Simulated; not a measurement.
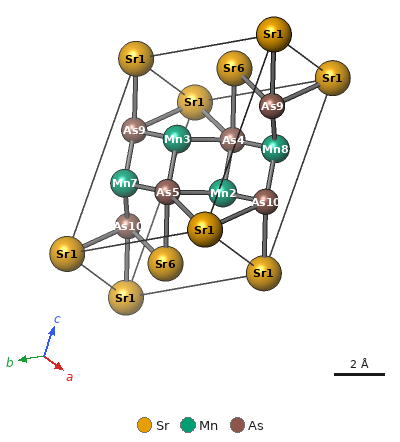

Figure 1. The structure (ball-and-stick view of the reduced cell, seen at an oblique angle; atoms are numbered from 1 in the order of the input). Near neighbours in the crystal (not all of them lie inside the picture): Sr has 6 As at 3.13 Å; Mn has 4 As at 2.41 to 2.46 Å; As has 4 Mn at 2.41 to 2.46 Å and 3 Sr at 3.13 Å.

Run report: SrMn₂As₂, single-point calculation (part 1 of 2)

The run: single-point calculation of SrMn₂As₂ (P-3m1, 10 atoms in the cell). Method and program: DFT PBE, scalar-relativistic, plane waves, PAW, spin-polarised.

Figures and captions count atoms from 1; the log counts them from 0 in places.

**The input**
```yaml
crystal:
  lattice:
    - [-2.0279977696, 3.5125951747, 7.3306059089]
    - [2.0279977696, -3.5125951747, 7.3306059089]
    - [2.0279977697, 3.5125951747, -7.3306059089]
  atoms:
    - { symbol: Sr, position: [0.0, 0.0, 0.0] }
    - { symbol: Mn, position: [0.6393743291, 0.3060409957, 0.3333333333], spin: 3.5 }
    - { symbol: Mn, position: [0.3606256709, 0.6939590043, 0.6666666667], spin: 3.5 }
    - { symbol: As, position: [0.4748884512, 0.1415551179, 0.3333333333] }
    - { symbol: As, position: [0.5251115488, 0.8584448821, 0.6666666667] }
    - { symbol: Sr, position: [0.5, 0.5, 0.0] }
    - { symbol: Mn, position: [1.1393743291, 0.8060409957, 0.3333333333], spin: 3.5 }
    - { symbol: Mn, position: [0.8606256709, 1.1939590043, 0.6666666667], spin: 3.5 }
    - { symbol: As, position: [0.9748884512, 0.6415551179, 0.3333333333] }
    - { symbol: As, position: [1.0251115488, 1.3584448821, 0.6666666667] }
basis:
  ecutwfc: 420
  ecutrho_ratio: 4
kpoints:
  mp_grid: { grid: [10, 10, 10] }
hamiltonian:
  xc: pbe
scf:
  occupations: { method: gaussian, width: 0.05 }
  lower_state_search: "off"
output:
  forces: true
  stress: true
  eigenvalues: true
  populations: true
magnetization:
  spin_polarized: true
```

Machine: 2 threads of Intel Xeon (Granite Rapids), 32 GiB of memory available, shared host.

Run as:
```bash
dft run input.yaml --threads 2 --pin off --max-ram 5120MiB --backend cpu --events-out ev --progress --plain --runs-dir out
```

**Output**
```
basis.fft_grid_basis auto: the FFT boxes are laid along the combinations [[1, 0, 1], [0, 1, 1], [0, 0, 1]] of the cell's own vectors, 7.025, 4.056 and 8.378 Å long. The dense box has 48×30×60 points. Along the cell's own vectors, as sized, it would have 60×60×60, 2.50 times as many. Of the 8 symmetry operations that the crystal satisfies within crystal.symmetry.tolerance (time reversal apart; of a slab, those that keep its plane) the dense box along the cell's own vectors carries 8, and the one as laid loses 4 of those. basis.fft_grid_basis: typed keeps the cell's own vectors: state it where this run's energies or levels are differenced outside the engine with another run's, or held beside a run that keeps those vectors.
Engine: dft, x86_64-unknown-linux-gnu
Pseudopotentials: kind: paw
Pseudopotential: Sr, paw, valence charge 10, recommended cutoff 420 eV (normal), Sr.paw
Pseudopotential: Mn, paw, valence charge 15, recommended cutoff 420 eV (normal), Mn.paw
Pseudopotential: As, paw, valence charge 15, recommended cutoff 420 eV (normal), As.paw
Functional definition: PBE
  parameter kappa = 0.804
  parameter beta = 0.06672455060314922
  exchange = pbe_x(kappa = kappa, mu = beta*pi^2/3)
  correlation = pbe_c(beta = beta)
Crystal: 10 atoms, lattice volume = 208.879 Å³
Basis set: ecut = 420 eV, 4041 PW (Γ), FFT grids on a1+a3, a2+a3, a3, exchange–correlation on 96×60×120 points (8 copies of the dense FFT grid, shifted against one another)
Bands: 93, of which v1, the nominal top of the filled ones, is band 70 counted from 1 (69 counted from 0)
Symmetry: 8 space group operations
Space group: P-3m1 (ITA 164), of the structure as read, at distance tolerance 5.9e-5 Å
Magnetic group: BNS 164.85 (UNI 1315), of the structure as read, at distance tolerance 5.9e-5 Å
k-points: 282 of 1000
Non-local potential: Sr, projectors of the file, l = 0: 3, l = 1: 2, l = 2: 2
Non-local potential: Mn, projectors of the file, l = 0: 3, l = 1: 2, l = 2: 3, l = 3: 1
Non-local potential: As, projectors of the file, l = 0: 2, l = 1: 2, l = 2: 3, l = 3: 1
PAW form: soft (Blöchl's): semilocal exchange-correlation on the pseudo side does not see the compensation charge
PAW one-centre angular grid: Sr, 110 points (default); XC on 64 Gauss nodes
PAW one-centre angular grid: Mn, 590 points (default); XC on 64 Gauss nodes
PAW one-centre angular grid: As, 590 points (default); XC on 64 Gauss nodes
Initial density: superposition of atomic densities (chi_scale 0.1, normalization cell, long waves kept (reshape's long-wave potential 0.12 eV rms))
Starting moments: Σ|m| = 14 μB on 4 of 10 sites
Initial wavefunctions: pseudopotential atomic-orbital guess
Functional: x = pbe(κ = 0.804, μ = 0.2195149727645171), c = pbe(β = 0.06672455060314922)
SCF iter   1: F=—  HF=-42116.025825 eV  |F-HF|=—  |Δ(HF+E_count)|=         —  Δρ=5.82e-2 (↑3.50e-2 ↓5.82e-2)  dr2=1.91e1  dr2_m=5.95e-1  M=11.029 μB ∫|m|=12.630 μB  β_m=0.30  ethr=3.10e-3  ⟨swp⟩=7.4  Hψ=227016  notcnv=0  defer=576
preconditioner: auto → Kerker (q_TF=auto, 2.552 Å⁻¹)  [metal: Δε(μ)=0.001 eV  Ē_g=9.452 eV  σ=0.050 eV  W_gap=0.01  n_scr=62 (ndim 8)  ℏωp=20.6 eV  f_vac=0.000  D(μ)=9.92/eV (n_scr^D=80)]
spin=Collinear: Kerker preconditioning applied to the charge; magnetization (m = ρ↑ − ρ↓) channel mixes plain (no charge-response kernel on spin).
SCF iter   2: F=—  HF=-42113.848959 eV  |F-HF|=—  |Δ(HF+E_count)|=    2.18e0  Δρ=2.48e-2 (↑2.48e-2 ↓1.67e-2)  dr2=6.19e0  dr2_m=2.94e-1  M=12.116 μB ∫|m|=13.374 μB  β_m=0.30  ethr=3.10e-3  ⟨swp⟩=3.0  Hψ=94708  notcnv=0  defer=7036
SCF iter   3: F=—  HF=-42113.364157 eV  |F-HF|=—  |Δ(HF+E_count)|=   4.85e-1  Δρ=1.79e-2 (↑1.57e-2 ↓1.79e-2)  dr2=3.06e0  dr2_m=2.56e-1  M=11.984 μB ∫|m|=13.292 μB  β_m=0.30  ethr=3.10e-3  ⟨swp⟩=2.1  Hψ=62080  notcnv=0  defer=6963
Mixer restart at iter 3: flushing history
spin-set hold released at iteration 3 (the charge has settled, or the pull on large starting moments outlasts its swing): the magnetisation degrees of freedom join the quasi-Newton model from the next iteration; the mixer history was flushed
SCF iter   4: F=—  HF=-42113.108968 eV  |F-HF|=—  |Δ(HF+E_count)|=   2.55e-1  Δρ=1.43e-2 (↑1.35e-2 ↓1.43e-2)  dr2=1.99e0  dr2_m=1.95e-1  M=11.875 μB ∫|m|=13.175 μB  β_m=0.50  ethr=2.19e-3  ⟨swp⟩=1.7  Hψ=49109  notcnv=0  defer=6963
SCF iter   5: F=—  HF=-42112.769555 eV  |F-HF|=—  |Δ(HF+E_count)|=   3.39e-1  Δρ=8.83e-3 (↑3.09e-3 ↓8.83e-3)  dr2=2.95e-1  dr2_m=3.27e-2  M=11.397 μB ∫|m|=12.729 μB  β_m=0.56  ethr=1.42e-3  ⟨swp⟩=2.9  Hψ=70898  notcnv=0  defer=6954
SCF iter   6: F=—  HF=-42112.740930 eV  |F-HF|=—  |Δ(HF+E_count)|=   2.86e-2  Δρ=5.60e-3 (↑5.60e-3 ↓1.99e-3)  dr2=1.24e-1  dr2_m=1.08e-2  M=11.286 μB ∫|m|=12.563 μB  β_m=0.64  ethr=2.11e-4  ⟨swp⟩=3.2  Hψ=80110  notcnv=0  defer=6778
SCF iter   7: F=—  HF=-42112.734321 eV  |F-HF|=—  |Δ(HF+E_count)|=   6.61e-3  Δρ=1.28e-3 (↑8.88e-4 ↓1.28e-3)  dr2=1.12e-2  dr2_m=8.03e-4  M=11.179 μB ∫|m|=12.446 μB  β_m=0.67  ethr=8.89e-5  ⟨swp⟩=2.1  Hψ=61022  notcnv=0  defer=6737
SCF iter   8: F=—  HF=-42112.734455 eV  |F-HF|=—  |Δ(HF+E_count)|=   1.34e-4  Δρ=8.29e-4 (↑4.30e-4 ↓8.29e-4)  dr2=4.67e-3  dr2_m=1.48e-4  M=11.138 μB ∫|m|=12.397 μB  β_m=0.72  ethr=7.99e-6  ⟨swp⟩=2.0  Hψ=75913  notcnv=0  defer=6737
SCF iter   9: F=—  HF=-42112.734522 eV  |F-HF|=—  |Δ(HF+E_count)|=   6.71e-5  Δρ=2.45e-4 (↑2.44e-4 ↓2.45e-4)  dr2=6.82e-4  dr2_m=4.15e-6  M=11.118 μB ∫|m|=12.370 μB  β_m=0.76  ethr=3.34e-6  ⟨swp⟩=2.5  Hψ=76968  notcnv=0  defer=6737
SCF iter  10: F=—  HF=-42112.734652 eV  |F-HF|=—  |Δ(HF+E_count)|=   1.30e-4  Δρ=1.40e-4 (↑1.38e-4 ↓1.40e-4)  dr2=1.82e-4  dr2_m=6.12e-7  M=11.112 μB ∫|m|=12.363 μB  β_m=0.88  ethr=4.87e-7  ⟨swp⟩=2.0  Hψ=58200  notcnv=0  defer=6737
SCF iter  11: F=—  HF=-42112.734678 eV  |F-HF|=—  |Δ(HF+E_count)|=   2.56e-5  Δρ=3.68e-5 (↑2.49e-5 ↓3.68e-5)  dr2=1.15e-5  dr2_m=3.21e-7  M=11.109 μB ∫|m|=12.361 μB  β_m=0.94  ethr=1.30e-7  ⟨swp⟩=2.0  Hψ=57434  notcnv=0  defer=6737
SCF iter  12: F=—  HF=-42112.734631 eV  |F-HF|=—  |Δ(HF+E_count)|=   4.65e-5  Δρ=1.52e-5 (↑9.58e-6 ↓1.52e-5)  dr2=2.86e-6  dr2_m=6.24e-8  M=11.109 μB ∫|m|=12.361 μB  β_m=0.95  ethr=8.19e-9  ⟨swp⟩=2.0  Hψ=60843  notcnv=0  defer=6737
SCF iter  13: F=—  HF=-42112.734632 eV  |F-HF|=—  |Δ(HF+E_count)|=   4.77e-7  Δρ=1.76e-5 (↑1.76e-5 ↓1.60e-5)  dr2=3.22e-6  dr2_m=4.21e-9  M=11.109 μB ∫|m|=12.361 μB  β_m=0.95  ethr=2.05e-9  ⟨swp⟩=2.0  Hψ=58236  notcnv=0  defer=6737
iter 14 met the thresholds in force, and the SCF goes on: an eigenvalue changes by 0.63 meV, over its tolerance of 0.50 meV (output.eigenvalues, Limitations)
SCF iter  14: F=-42112.734631 eV  HF=-42112.734632 eV  |F-HF|=5.75e-8  |Δ(HF+E_count)|=   2.94e-7  Δρ=2.44e-6 (↑1.51e-6 ↓2.44e-6)  dr2=7.43e-8  dr2_m=9.35e-10  M=11.109 μB ∫|m|=12.361 μB  β_m=0.98  ethr=7.14e-11  ⟨swp⟩=11.1  Hψ=274584  notcnv=0
iter 15 met the thresholds in force, and the SCF goes on: an eigenvalue changes by 0.55 meV, over its tolerance of 0.50 meV (output.eigenvalues, Limitations)
SCF iter  15: F=-42112.734632 eV  HF=-42112.734632 eV  |F-HF|=3.03e-8  |Δ(HF+E_count)|=   1.21e-9  Δρ=2.09e-6 (↑2.09e-6 ↓1.26e-6)  dr2=3.02e-8  dr2_m=3.66e-10  M=11.109 μB ∫|m|=12.361 μB  β_m=1.00  ethr=5.31e-11  ⟨swp⟩=2.0  Hψ=140215  notcnv=0
Mixer restart at iter 15: flushing history
SCF iter  16: F=-42112.734629 eV  HF=-42112.734632 eV  |F-HF|=2.30e-6  |Δ(HF+E_count)|=   2.30e-7  Δρ=1.42e-5 (↑1.42e-5 ↓1.19e-5)  dr2=2.39e-6  dr2_m=3.89e-9  M=11.109 μB ∫|m|=12.361 μB  β_m=1.00  ethr=2.15e-11  ⟨swp⟩=2.6  Hψ=87108  notcnv=0  κ⁻¹=1.0e0(r=1)
SCF iter  17: F=-42112.734632 eV  HF=-42112.734632 eV  |F-HF|=1.47e-9  |Δ(HF+E_count)|=   2.33e-7  Δρ=4.94e-7 (↑4.94e-7 ↓2.86e-7)  dr2=1.78e-9  dr2_m=3.02e-11  M=11.109 μB ∫|m|=12.361 μB  ethr=2.15e-11  ⟨swp⟩=2.0  Hψ=150246  notcnv=0
SCF 1 converged in 17 iterations: F = -42112.734632 eV  dr2 = 1.78e-9
  greatest PAW one-centre occupation: 1.001 electrons in one spin orbital (limit 2), on the Mn atom at site 7 (counted from 0), in its partial waves of l = 1
```

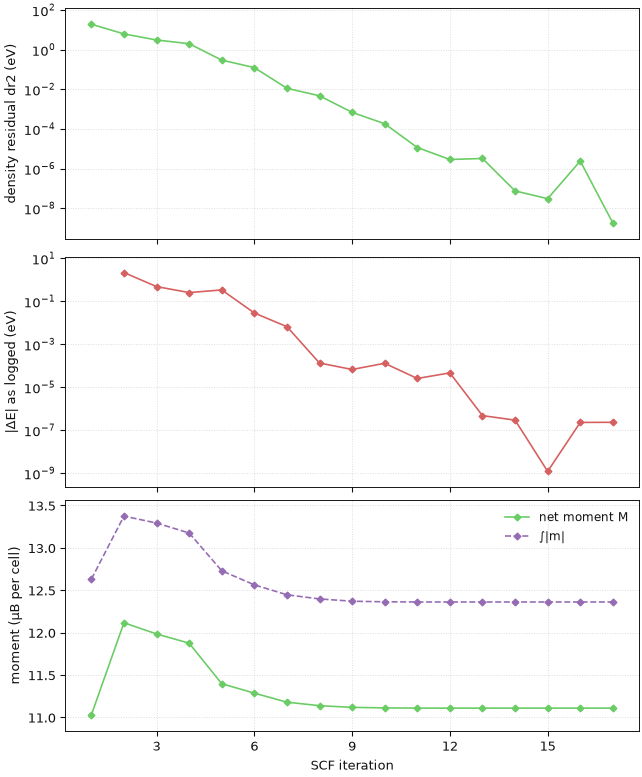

Figure 2. Convergence of the self-consistent field: density residual dr2, size of the energy change and magnetic moment against the SCF iteration. The residual comes down, with one marked jump up, by a factor of about 80, at step 16. The net moment goes from 11.0 to 11.1 μB per cell.

```
SCF converged after 17 iterations
an eigenvalue changed by more than its tolerance at an iteration that met the thresholds in force, so the SCF went on 2 times, its first undamped step at iteration 15: the last check found none over its tolerance
Magnetization: 11.1092 μB (75.5546 up, 64.4454 down)
Absolute magnetization: 12.3519 μB (∫|ρ↑−ρ↓|, with the PAW one-centre terms)
Spin contamination: 0.4329 ħ² per cell (⟨S²⟩ above its minimum at these occupations)
Per-site moments (μB) at R_I (Å): [(0.006769220289385946, 1.2907268549377324), (2.6407577247973006, 0.9947694471806962), (2.640757724797301, 0.9947694471806966), (-0.09338472259592687, 0.9947694471806962), (-0.09338472259592727, 0.9947694471806966), (0.006769220289386057, 1.2907268549377322), (2.6407577247973, 0.9947694471806969), (2.6407577247973, 0.9947694471806962), (-0.09338472259592716, 0.9947694471806969), (-0.0933847225959271, 0.9947694471806962)]
Free energy (F): -42112.734632 eV
Harris-Foulkes:  -42112.734632 eV  (|F-HF|=1.47e-9)
Internal energy: -42112.724624 eV  (E = F + TS)
E sigma→0 (E₀):  -42112.729628 eV
Entropy (-TS):   -0.010007 eV (-1.001 meV/atom)
Fermi energy:    11.093725 eV
--- Per-component energies (eV) ---
  E_band       = -2174.568166
  E_kinetic    = 2128.284600
  E_local      = -20013.883592  (includes V_loc(G=0)·N_el)
  E_nonlocal   = -1295.910023
  E_hartree    = 9300.239810
  E_xc         = -1118.654914
  E_vxc        = -1224.018174  (∫ρ·V_xc dr)
  E_paw        = -17943.550847  (= ΣΔE_a)
  E_vpaw       = -369.520169  (= ΣTr[D̂ρ^β])
  E_aug_tail   = -0.000005  (compensation charges beyond the density's cutoff)
  E_ewald      = -13169.249653
  E_smearing   = -0.010007  (= −TS)
  E_closure    = 0.000000  (closes the sum)
  Σ components = -42112.734632   (vs F -42112.734632, Δ=0.00e0)
```

Time and hardware: the PBE single point behind this (10 atoms in its input) took 6.9 min on 2 threads of Intel Xeon 6975P-C (Granite Rapids). The machine was shared, so the time is rough. The program was a development build.
